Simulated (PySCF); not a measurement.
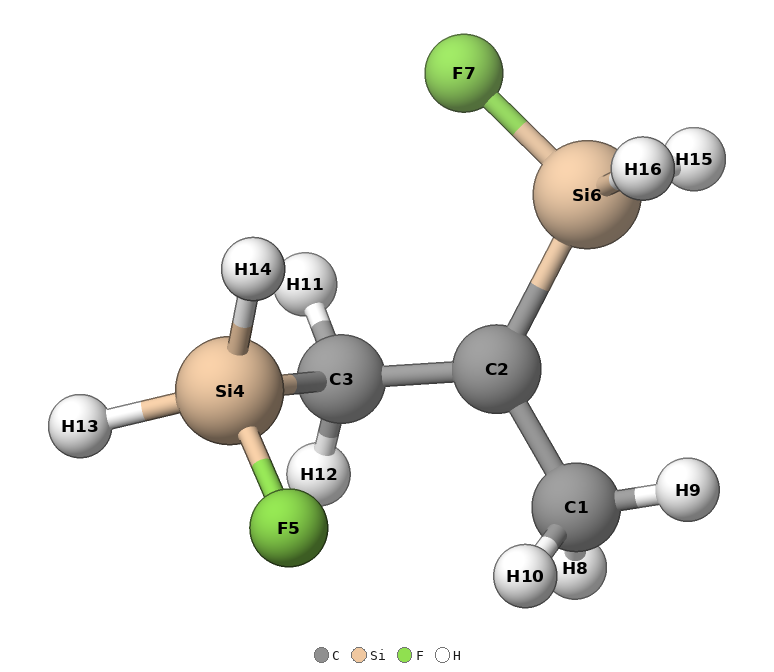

The species is neutral and a spin doublet. Computed geometry: GFN2-xTB optimisation. No frequency run is at hand to confirm it as a minimum. Level of theory: UKS B3LYP, pcH-1 on C F H Si, non-relativistic (PySCF 2.14.0).

Give the isotropic hyperfine couplings (Fermi-contact term alone) of C1, C2, C3, Si4, F5, Si6, F7, H8, H9, H10, H11, H12, H13, H14, H15, H16.

| atom | isotope | a_iso (MHz) |
| --- | --- | --- |
| C1 | 13C | −29.6 |
| C2 | 13C | 76.2 |
| C3 | 13C | −25.0 |
| Si4 | 29Si | −124.7 |
| F5 | 19F | 1.7 |
| Si6 | 29Si | 52.2 |
| F7 | 19F | −4.4 |
| H8 | 1H | 101.7 |
| H9 | 1H | 1.9 |
| H10 | 1H | 99.6 |
| H11 | 1H | 44.8 |
| H12 | 1H | 42.1 |
| H13 | 1H | 28.0 |
| H14 | 1H | −1.8 |
| H15 | 1H | 52.0 |
| H16 | 1H | 48.8 |

The geometry is semi-empirical. Around Si such bond lengths and angles can be off by a tenth of an ångström or more and by several degrees, and values that hang on the shape move with them.

Run time: the PySCF run behind this (16 atoms in its input) took 70 s of wall time on one thread of AMD EPYC 7B13, with a peak memory of 0.96 GiB. The host was shared, so the time is rough.
